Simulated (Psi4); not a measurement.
**Run report: Li3F3, excited-state calculation (part 1 of 2)**

System: Li3F3 ((LiF)3 ring).
Method: CIS/cc-pV(D+d)Z, UHF (Psi4 1.11).

The geometry comes from this level: GFN2-xTB.

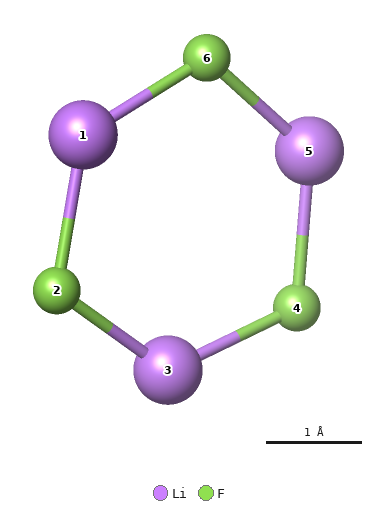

Fig. 1: The input geometry (ball-and-stick view, seen at a tilt; atoms are numbered from 1 in the order of the input). Sticks mark near contacts. Bond lengths as drawn: F–Li 1.66 to 1.67 Å.

### Input file (job.in)
```
memory 1600 mb

molecule geom {
  Li     1.334160     0.891950     0.167590
  F     -0.024050     1.401680     0.983600
  Li    -1.356510     0.429070     0.759550
  F     -1.416010    -0.946370    -0.177660
  Li     0.022440    -1.321560    -0.927320
  F      1.439980    -0.454780    -0.805770
  symmetry c1
}

set globals {
  basis                     cc-pV(D+d)Z
  reference                 uhf
  scf_type                  pk
  tdscf_states              8
  tdscf_tda                 true
  orbital_optimizer_package ooo
}

E, wfn = energy("td-scf", return_wfn=True)
```

Hardware: 1 thread of Intel Xeon (Granite Rapids), 64 GiB of memory available, shared host.

Run as:
```bash
psi4 -n 1 job.in job.out
```

### The program's output
```
Psi4 1.11 release

   => Loading Basis Set <=

    Name: CC-PV(D+D)Z
    Role: ORBITAL
    Keyword: BASIS

         ---------------------------------------------------------
                                   SCF
                              UHF Reference
                        1 Threads,   1525 MiB Core
         ---------------------------------------------------------

  ==> Geometry <==

    Molecular point group: c1
    Full point group: C1

    Geometry (in Angstrom), charge = 0, multiplicity = 1:

       Center              X                  Y                   Z               Mass
    ------------   -----------------  -----------------  -----------------  -----------------
         LI           1.334171383845     0.891869525209     0.167564797965     7.016003436600
         F           -0.024038616155     1.401599525209     0.983574797965    18.998403162730
         LI          -1.356498616155     0.428989525209     0.759524797965     7.016003436600
         F           -1.415998616155    -0.946450474791    -0.177685202035    18.998403162730
         LI           0.022451383845    -1.321640474791    -0.927345202035     7.016003436600
         F            1.439991383845    -0.454860474791    -0.805795202035    18.998403162730

  Running in c1 symmetry.

  Rotational constants: A =      0.15204  B =      0.15185  C =      0.07597 [cm^-1]
  Rotational constants: A =   4558.12979  B =   4552.25800  C =   2277.59601 [MHz]
  Nuclear repulsion =  112.845072766885309

  Charge       = 0
  Multiplicity = 1
  Electrons    = 36
  Nalpha       = 18
  Nbeta        = 18

  ==> Algorithm <==

  SCF Algorithm Type is PK.
  DIIS enabled.
  MOM disabled.
  Fractional occupation disabled.
  Guess Type is SAD.
  Energy threshold   = 1.00e-06
  Density threshold  = 1.00e-06
  Integral threshold = 1.00e-12

  ==> Primary Basis <==

  Basis Set: CC-PV(D+D)Z
    Blend: CC-PV(D+D)Z
    Number of shells: 36
    Number of basis functions: 84
    Number of Cartesian functions: 90
    Spherical Harmonics?: true
    Max angular momentum: 2

  ==> Integral Setup <==

  Using in-core PK algorithm.
   Calculation information:
      Number of atoms:                   6
      Number of AO shells:              36
      Number of primitives:            141
      Number of atomic orbitals:        90
      Number of basis functions:        84

      Integral cutoff                 1.00e-12
      Number of threads:                 1

  Performing in-core PK
  Using 12748470 doubles for integral storage.
  We computed 211536 shell quartets total.
  Whereas there are 222111 unique shell quartets.

  ==> DiskJK: Disk-Based J/K Matrices <==

    J tasked:                  Yes
    K tasked:                  Yes
    wK tasked:                  No
    Memory [MiB]:             1144
    Schwarz Cutoff:          1E-12

  Minimum eigenvalue in the overlap matrix is 2.0334115571E-03.
  Reciprocal condition number of the overlap matrix is 3.3324725341E-04.
    Using symmetric orthogonalization.

  ==> Pre-Iterations <==

  SCF Guess: Superposition of Atomic Densities via on-the-fly atomic UHF (no occupation information).

   -------------------------
    Irrep   Nso     Nmo
   -------------------------
     A         84      84
   -------------------------
    Total      84      84
   -------------------------

  ==> Iterations <==

                        Total Energy        Delta E     RMS |[F,P]|

   @UHF iter SAD:  -318.85892375542301   -3.18859e+02   0.00000e+00
   @UHF iter   1:  -320.81945769267082   -3.20819e+02   9.60345e-03 ADIIS+DIIS
   @UHF iter   2:  -320.95585164322506   -1.36394e-01   6.85919e-03 EDIIS+DIIS
   @UHF iter   3:  -321.05178621575999   -9.59346e-02   1.78949e-04 ADIIS+DIIS
   @UHF iter   4:  -321.05193471734646   -1.48502e-04   6.55474e-05 DIIS
   @UHF iter   5:  -321.05194956838869   -1.48510e-05   2.86705e-05 DIIS
   @UHF iter   6:  -321.05195130722399   -1.73884e-06   5.76950e-06 DIIS
   @UHF iter   7:  -321.05195151334436   -2.06120e-07   1.11884e-06 DIIS
   @UHF iter   8:  -321.05195152151913   -8.17477e-09   1.63132e-07 Converged
  Energy and wave function converged.

  ==> Post-Iterations <==

   @Spin Contamination Metric:   7.105427358E-15
   @S^2 Expected:                0.000000000E+00
   @S^2 Observed:                7.105427358E-15
   @S   Expected:                0.000000000E+00
   @S   Observed:                0.000000000E+00

    Orbital Energies [Eh]
    ---------------------

    Alpha Occupied:

       1A    -26.182889     2A    -26.182863     3A    -26.182802
       4A     -2.380179     5A     -2.379014     6A     -2.378919
       7A     -1.450981     8A     -1.450872     9A     -1.449263
      10A     -0.575772    11A     -0.570669    12A     -0.562851
      13A     -0.562779    14A     -0.547425    15A     -0.539608
      16A     -0.539458    17A     -0.535775    18A     -0.535681

    Alpha Virtual:

      19A      0.035068    20A      0.035671    21A      0.035701
      22A      0.057836    23A      0.076096    24A      0.076122
      25A      0.084707    26A      0.084723    27A      0.100442
      28A      0.103107    29A      0.132764    30A      0.132811
      31A      0.213833    32A      0.239172    33A      0.252880
      34A      0.252972    35A      0.289145    36A      0.289246
      37A      0.309535    38A      0.345536    39A      0.345686
      40A      0.374203    41A      0.376465    42A      0.393967
      43A      0.394028    44A      0.444516    45A      0.444594
      46A      0.482869    47A      0.488395    48A      0.522366
      49A      0.535732    50A      0.535930    51A      0.544374
      52A      0.544574    53A      0.654595    54A      0.654637
      55A      0.907283    56A      1.004175    57A      1.005628
      58A      1.723219    59A      1.731129    60A      1.731317
      61A      1.832905    62A      1.833048    63A      1.909401
      64A      2.015689    65A      2.015749    66A      2.082058
      67A      2.630502    68A      2.676030    69A      2.676146
      70A      4.070406    71A      4.072633    72A      4.072672
      73A      4.079323    74A      4.079364    75A      4.082260
      76A      4.082346    77A      4.097375    78A      4.104505
      79A      4.104553    80A      4.108451    81A      4.127350
      82A      4.160099    83A      4.160392    84A      4.172962

    Beta Occupied:

       1A    -26.182889     2A    -26.182863     3A    -26.182802
       4A     -2.380179     5A     -2.379014     6A     -2.378919
       7A     -1.450981     8A     -1.450872     9A     -1.449263
      10A     -0.575772    11A     -0.570669    12A     -0.562851
      13A     -0.562779    14A     -0.547425    15A     -0.539608
      16A     -0.539458    17A     -0.535775    18A     -0.535681

    Beta Virtual:

      19A      0.035068    20A      0.035671    21A      0.035701
      22A      0.057836    23A      0.076096    24A      0.076122
      25A      0.084707    26A      0.084723    27A      0.100442
      28A      0.103107    29A      0.132764    30A      0.132811
      31A      0.213833    32A      0.239172    33A      0.252880
      34A      0.252972    35A      0.289145    36A      0.289246
      37A      0.309535    38A      0.345536    39A      0.345686
      40A      0.374203    41A      0.376465    42A      0.393967
      43A      0.394028    44A      0.444516    45A      0.444594
      46A      0.482869    47A      0.488395    48A      0.522366
      49A      0.535732    50A      0.535930    51A      0.544374
      52A      0.544574    53A      0.654595    54A      0.654637
      55A      0.907283    56A      1.004175    57A      1.005628
      58A      1.723219    59A      1.731129    60A      1.731317
      61A      1.832905    62A      1.833048    63A      1.909401
      64A      2.015689    65A      2.015749    66A      2.082058
      67A      2.630502    68A      2.676030    69A      2.676146
      70A      4.070406    71A      4.072633    72A      4.072672
      73A      4.079323    74A      4.079364    75A      4.082260
      76A      4.082346    77A      4.097375    78A      4.104505
      79A      4.104553    80A      4.108451    81A      4.127350
      82A      4.160099    83A      4.160392    84A      4.172962

    Final Occupation by Irrep:
              A
    DOCC [    18 ]
    SOCC [     0 ]
    NA   [    18 ]
    NB   [    18 ]

  @UHF Final Energy:  -321.05195152152010

   => Energetics <=

    Nuclear Repulsion Energy =            112.8450727668853091
    One-Electron Energy =                -677.7784472092239412
    Two-Electron Energy =                 243.8814229208185225
    Total Energy =                       -321.0519515215200954

  UHF NO Occupations:
  HONO-2 :   16  A 2.0000000
  HONO-1 :   17  A 2.0000000
  HONO-0 :   18  A 2.0000000
  LUNO+0 :   19  A 0.0000000
  LUNO+1 :   20  A 0.0000000
  LUNO+2 :   21  A 0.0000000
  LUNO+3 :   22  A 0.0000000

Computation Completed

Properties will be evaluated at   0.000000,   0.000000,   0.000000 [a0]

Properties computed using the SCF density matrix

 Multipole Moments:

 ------------------------------------------------------------------------------------
     Multipole            Electronic (a.u.)      Nuclear  (a.u.)        Total (a.u.)
 ------------------------------------------------------------------------------------

 L = 1.  Multiply by 2.5417464519 to convert [e a0] to [Debye]
 Dipole X            :          0.0003324           -0.0000759            0.0002565
 Dipole Y            :         -0.0022798            0.0004779           -0.0018019
 Dipole Z            :         -0.0008220            0.0001563           -0.0006656
 Magnitude           :                                                    0.0019379

 ------------------------------------------------------------------------------------

	total time  =          3 seconds =       0.05 minutes

******************************************************************************************
**********                               WARNING                                **********
**********       The names of excited state variables changed between 1.5       **********
**********     and 1.6. For a quick solution, remove the symmetry specifier     **********
**********   from the variable name. For full details, see 'Notes on Psivars'   **********
**********                        in the documentation.                         **********
******************************************************************************************

         ---------------------------------------------------------
                         TDSCF excitation energies
         ---------------------------------------------------------

  ==> Options <==

     Residual threshold  : 1.0000e-04
     Initial guess       : denominators
     Reference           : UHF
     Solver type         : TDA (Davidson)

  ==> Requested Excitations <==

      8 singlet states with A symmetry

  ==> Seeking the lowest 8 singlet states with A symmetry

                         Generalized Davidson Solver

  ==> Options <==

    Max number of iterations        = 60
    Eigenvector tolerance           = 1.0000e-04
    Max number of expansion vectors = 1600
```

The Psi4 run behind this (6 atoms in its input) took 17 s (wall time) on one thread of Intel Xeon 6975P-C (Granite Rapids). The machine was shared with other jobs.
